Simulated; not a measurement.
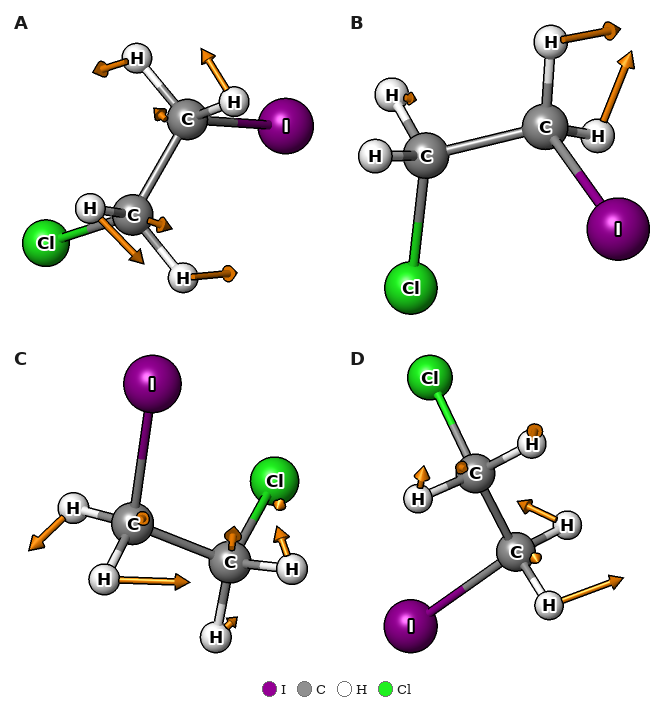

4 normal modes of one molecule or complex, as arrows. Harmonic vibrations computed with RKS PBE0-D4/def2-TZVP, core potentials on I at a stationary point of the same level.

Match the panels to the wavenumbers 228 cm⁻¹, 689 cm⁻¹, 840 cm⁻¹, 1450 cm⁻¹.

A: 228 cm⁻¹
B: 1450 cm⁻¹, H–C–H bending
C: 689 cm⁻¹
D: 840 cm⁻¹, angle bending

Time and hardware: the PBE0-D4/def2-TZVP vibrational analysis behind this (8 atoms in its input) took 51 s of wall time on 4 threads of Intel Xeon 6975P-C. The host was shared with other jobs. The program was a development build.
